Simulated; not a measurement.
# One crystal, many levels of theory: SiS2 (1T monolayer), part 2 of 2

Aim: the gap of SiS2 (1T monolayer) at several levels of theory on one structure, with the time that each takes.

Density functionals, hybrids and G0W0, plane waves, PAW. Known limits of the many-body steps: finite bands, screening cutoff and k mesh; no spin-orbit coupling in G0W0; screening cutoff under 40 eV in some runs; crude mesh.

So far. Step 5 (PBE0 on the 6×6×1 mesh): Over mesh and listed points the gap is 2.959 eV, from k = (0.150, 0.000, 0.000) to k = (0.500, 0.000, 0.000). The least direct gap found is 3.610 eV, at k = (0.500, 0.000, 0.000). On the 6×6×1 mesh alone the same run gives 2.971 eV, so that mesh misses an edge of PBE0: 2.971 − 2.959 = +0.012 eV. PBE0 against HSE06: 2.959 − 2.253 = +0.706 eV, with the same mesh, files and cutoff, and both edges at the same k points.

In doubt: masses and optical values from hybrid runs of this build are listed as unsure (step 7), which bears on the screening that GW takes from such a start.

## 7. G0W0@HSE06, 6×6×1 mesh, 242 empty bands, screening to 54 eV, PAW set soft_1 files

This step: G0W0 on HSE06, plane waves, PAW; PAW set soft_1.

input.yaml

```yaml
crystal:
  lattice:
    - [3.3007335423, 0.0, 0.0]
    - [-1.6503667711, 2.8585190987, 0.0]
    - [0.0, 0.0, 28.5]
  atoms:
    - { symbol: Si, position: [0.0, 0.0, 0.5] }
    - { symbol: S, position: [0.3333333333, 0.6666666667, 0.5464422457] }
    - { symbol: S, position: [0.6666666667, 0.3333333333, 0.4535577543] }
  periodic: [true, true, false]
kpoints:
  mp_grid: { grid: [6, 6, 1] }
hamiltonian:
  xc: hse06
  pseudopotentials: { kind: paw, paw: { folder: soft_1 } }
scf:
  occupations: { method: fixed }
gw:
  n_empty_bands: 242
  ecut_chi: 54.0
  qp_bands: [v2, c2]
  qp_kpoints: band_edges
  screening: { model: contour_deformation }
```

Run with:

```
> dft run input.yaml --threads 4 --pin off --max-ram 17510MiB --backend cpu --events-out ev --progress --plain --runs-dir out
```

Numbers of over 12 decimals in the logs are rounded to 6 here.

Log:

```text
[...]
Crystal: 3 atoms, lattice volume = 268.903 Å³
Basis set: ecut = 420 eV, 5363 PW (Γ)
Bands: 12, of which v1, the nominal top of the filled ones, is band 8 counted from 1 (7 counted from 0)
Symmetry: 12 space group operations
[...]
k-points: 7 of 36
[...]
SCF iter   5: F=-2441.585083 eV  HF=-2441.585104 eV  |F-HF|=2.15e-5  |Δ(HF+E_count)|=   3.83e-3  Δρ=2.17e-4  dr2=8.84e-5  ethr=3.95e-7  ⟨swp⟩=6.4  Hψ=626  notcnv=0
[...]
1     9     -2.3970    -9.2297    -3.4775   -13.6095  0.8034    -1.4849    -1.4948  root
     1    10     -0.6115    -5.7363    -2.9387    -9.2392  0.8424    -0.0438    -0.0473  root
[...]
6     7     -8.2400   -17.8887     2.1435   -15.5033  0.7843    -8.4827    -8.4819  root
     6     8     -8.2400   -17.8887     2.1435   -15.5033  0.7843    -8.4827    -8.4819  root
     6     9     -2.9294    -9.0676    -3.2246   -13.1695  0.8051    -2.0428    -2.0521  root
     6    10      0.6093    -6.7460    -3.7145   -11.2040  0.8060     1.3590     1.3528  root
[key lines of the parts left out:]
Free energy (F): -2443.164060 eV
Fermi energy:    -7.093209 eV
```

Elapsed: 3 min, on 4 threads of Arm Neoverse V1, shared host; peak memory 2.7 GiB; 11 min of CPU time.

This step gave:

| Item | Value |
| --- | --- |
| bands summed | 250 |
| plane waves in the screening matrix | 197 |
| G0W0 gap over the corrected points | 3.236 eV |
| k of the valence top | 0, 0.1667, 0 |
| k of the conduction bottom | 0, -0.5, 0 |
| starting gap on the mesh | 2.264 eV |
| Z at the valence top | 0.7974 |
| Z at the conduction bottom | 0.8153 |
| least direct G0W0 gap over the corrected points | 3.896 eV |

Over 5 of 7 irreducible mesh points the G0W0 gap is 3.236 eV, from k = (0.000, 0.167, 0.000) to k = (0.000, -0.500, 0.000). The HSE06 gap of this run on the mesh is 2.264 eV. The two states that bound the G0W0 gap lie that far apart at the start, so the correction of the gap is 3.236 − 2.264 = +0.972 eV. G0W0@HSE06 against G0W0@PBE with 250 bands (a further run, in the table below): 3.236 − 2.766 = +0.470 eV, with the same mesh, files and cutoffs, and both edges at the same k points.

## 8. Gap and time by level

Each gap is the least one over the points named; times are wall times on shared hosts, not benchmarks. A G0W0 time includes the run's own self-consistent start. Runs with listed points see these and the mesh alone, so an edge that moves elsewhere is missed. Rows marked * are further runs, not shown as steps, whose inputs differ from the G0W0 step on the same start in the columns given; solver thresholds can differ too. Symmetry makes (0.500, 0.000, 0.000) and (0.000, -0.500, 0.000) one point.

| level | mesh | files, cutoff | bands summed, screening | points | gap (eV) | valence top | conduction bottom | least direct gap (eV) | time |
| --- | --- | --- | --- | --- | --- | --- | --- | --- | --- |
| PBE | 6×6×1 | soft_1 PAW, 420 eV | - | mesh and path | 1.394 | (0.150, 0.000, 0.000) | (0.500, 0.000, 0.000) | 1.984 | 1.6 s |
| PBE+SOC | 9×9×1 | soft_1 PAW, 420 eV | - | mesh and path | 1.395 | (0.150, 0.000, 0.000) | (0.500, 0.000, 0.000) | 1.984 | 15 s |
| HSE06 | 6×6×1 | soft_1 PAW, 420 eV | - | mesh and listed points | 2.253 | (0.150, 0.000, 0.000) | (0.500, 0.000, 0.000) | 2.892 | 37 s |
| PBE0 | 6×6×1 | soft_1 PAW, 420 eV | - | mesh and listed points | 2.959 | (0.150, 0.000, 0.000) | (0.500, 0.000, 0.000) | 3.610 | 33 s |
| G0W0@PBE* | 6×6×1 | soft_1 PAW, 420 eV | 93, 27 eV | 6 of 7 irreducible mesh points | 2.697 | (0.000, 0.167, 0.000) | (0.000, -0.500, 0.000) | 3.358 | 9.1 s |
| G0W0@PBE* | 6×6×1 | soft_1 PAW, 420 eV | 250, 54 eV | 6 of 7 irreducible mesh points | 2.766 | (0.000, 0.167, 0.000) | (0.000, -0.500, 0.000) | 3.405 | 34 s |
| G0W0@PBE | 6×6×1 | soft_1 PAW, 420 eV | 529, 90 eV | 6 of 7 irreducible mesh points | 2.886 | (0.000, 0.167, 0.000) | (0.000, -0.500, 0.000) | 3.501 | 2.4 min |
| G0W0@PBE* | 6×6×1 | soft_1 PAW, 420 eV | 965, 135 eV | 6 of 7 irreducible mesh points | 2.970 | (0.000, 0.167, 0.000) | (0.000, -0.500, 0.000) | 3.572 | 10 min |
| G0W0@PBE* | 9×9×1 | soft_1 PAW, 420 eV | 250, 54 eV | 9 of 12 irreducible mesh points | 2.893 | (0.000, 0.111, 0.000) | (0.000, 0.444, 0.000) | 3.507 | 82 s |
| G0W0@PBE* | 3×3×1 | soft_1 PAW, 420 eV | 250, 54 eV | 2 of 3 irreducible mesh points | 3.514 | (0.000, 0.333, 0.000) | (0.000, 0.333, 0.000) | 3.514 | 8.2 s |
| G0W0@HSE06 | 6×6×1 | soft_1 PAW, 420 eV | 250, 54 eV | 5 of 7 irreducible mesh points | 3.236 | (0.000, 0.167, 0.000) | (0.000, -0.500, 0.000) | 3.896 | 3 min |

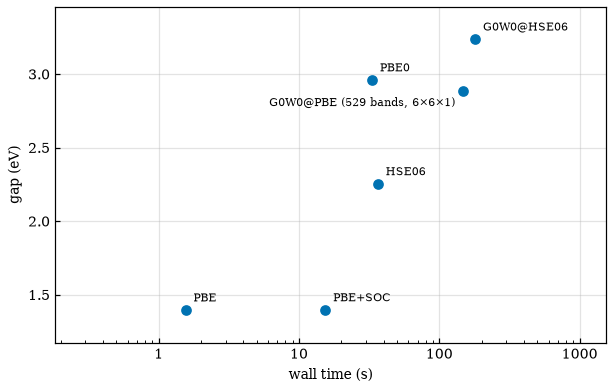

Gap against wall time for the runs shown as steps.

## 9. What came out

| Item | Value |
| --- | --- |
| PBE, over mesh and path | 1.394 eV |
| PBE+SOC, over mesh and path | 1.395 eV |
| HSE06, over mesh and listed points | 2.253 eV |
| PBE0, over mesh and listed points | 2.959 eV |
| G0W0@PBE (529 bands, 6×6×1), over 6 of 7 irreducible mesh points | 2.886 eV |
| G0W0@HSE06, over 5 of 7 irreducible mesh points | 3.236 eV |
| known limits | finite bands, screening cutoff and k mesh; no spin-orbit coupling in G0W0; screening cutoff under 40 eV in some runs; crude mesh |

What this shows: The rows run from 1.394 eV (PBE) to 3.514 eV (G0W0@PBE (250 bands, 3×3×1)). They differ in mesh, bands and screening cutoff of G0W0 and the points over which the gap was sought as well as in level, so only pairs that share these are like for like. HSE06 against PBE: 2.253 − 1.394 = +0.859 eV, with the same mesh, files and cutoff, and both edges at the same k points. PBE0 against HSE06: 2.959 − 2.253 = +0.706 eV, with the same mesh, files and cutoff, and both edges at the same k points. G0W0@HSE06 against G0W0@PBE with 250 bands: 3.236 − 2.766 = +0.470 eV, with the same mesh, files and cutoffs, and both edges at the same k points. G0W0@PBE (529 bands, 6×6×1) moves the gap of its own start on the mesh by 2.886 − 1.406 = +1.480 eV, between the same two levels. Over mesh and path, PBE puts the valence top at k = (0.150, 0.000, 0.000), where no G0W0 correction was computed. The G0W0 gap over the whole zone is therefore not known from this run; at its settings it can only be equal to or under the 2.886 eV found, and no correction is carried over from another point. For the start itself the gap is 1.394 eV over mesh and path and 1.406 eV on the mesh of the G0W0 run. G0W0@HSE06 moves the gap of its own start on the mesh by 3.236 − 2.264 = +0.972 eV, between the same two levels. Over mesh and listed points, HSE06 puts the valence top at k = (0.150, 0.000, 0.000), where no G0W0 correction was computed. The G0W0 gap over the whole zone is therefore not known from this run; at its settings it can only be equal to or under the 3.236 eV found, and no correction is carried over from another point. For the start itself the gap is 2.253 eV over mesh and listed points and 2.264 eV on the mesh of the G0W0 run. What spin-orbit coupling does to the G0W0 levels was not computed, so no sum with the G0W0 gap is formed. For G0W0@PBE: from 93 bands and 27 eV to 965 bands and 135 eV the gap moves by 2.970 − 2.697 = +0.273 eV (rung by rung 2.697, 2.766, 2.886, 2.970 eV); bands and screening cutoff rise together, so their parts are not told apart. A line in one over the bands through the two highest rungs gives 2.970 + (2.970 − 2.886) × 529 / (965 − 529) = 3.072 eV, and through the pair below 2.886 + (2.886 − 2.766) × 250 / (529 − 250) = 2.994 eV. The two differ by 0.078 eV, not under the 0.030 eV asked, so the law does not hold well over these rungs and the limit is not known. The other G0W0 rows are shown at one basis each (250 bands), so their distance from the limit is not known here. With the 9×9×1 mesh in place of the 6×6×1 mesh and all else as in the G0W0@PBE row with 250 bands, the gap differs by 2.893 − 2.766 = +0.127 eV, and that of the start by 1.494 − 1.406 = +0.088 eV; an edge lies at another k point, so this need not be the shift of one pair of states. With the 3×3×1 mesh in place of the 6×6×1 mesh and all else as in the G0W0@PBE row with 250 bands, the gap differs by 3.514 − 2.766 = +0.748 eV, and that of the start by 2.455 − 1.406 = +1.049 eV; an edge lies at another k point, so this need not be the shift of one pair of states. The G0W0 runs are scalar-relativistic. G0W0 is shown with one set of atomic data (soft_1 PAW), so the error from the files is not known here. A screening cutoff under 40 eV is crude: G0W0@PBE with 93 bands at 27 eV. The 3×3×1 mesh is crude for this cell: the images of its supercell lie only 10 Å apart.

[Paths, hosts, dates, memory and timing lines, banners, echoed tables and standing remarks are left out of the program output.]

[Logs are printed without paths, hosts, clocks, repeated set-up lines and the standing remarks that a program may print on its own settings, such as how far it seeks lower states.]

[Runs of the session that timed out or met a known fault of the program may be left out.]

[Cells called generated may have been cut or substituted from an entry of the Crystallography Open Database or the Materials Project.]

[Hosts, paths, dates, database ids (printed as entryN), source tags and the programs' standing remarks are cut or masked in the printed files.]
